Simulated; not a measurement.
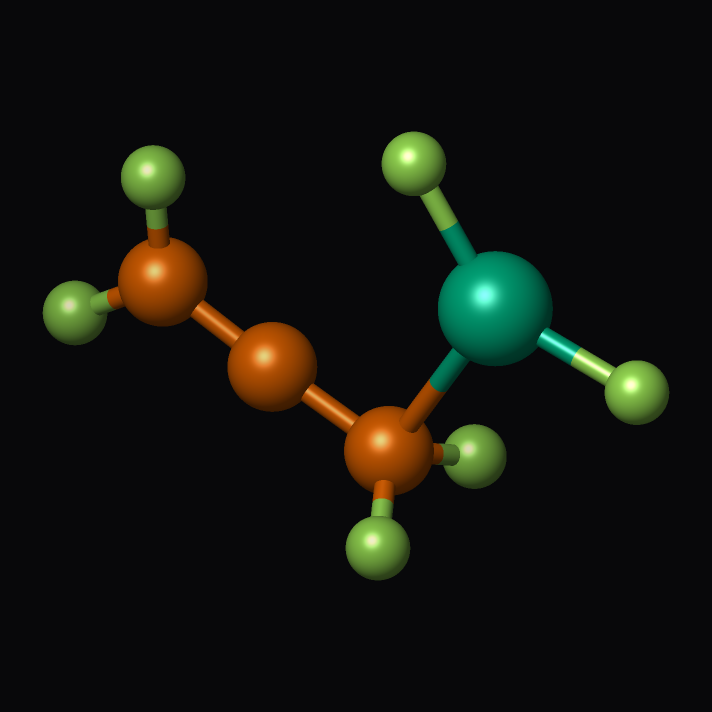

Source: calculation with the program.

Ball-and-stick drawing of a structure. Colours: carbon orange, aluminium teal, hydrogen green.

State: charge +1, singlet.

Description:

The species is C₃H₆Al⁺. The point group is Cs. Coordination: 1 C trigonal planar; 1 C linear; 1 C tetrahedral; 1 Al trigonal planar.

Cost: the run behind this (10 atoms in its input) took 26 s on 2 threads of Arm Neoverse V2. The host was shared with other jobs. The program was a development build.
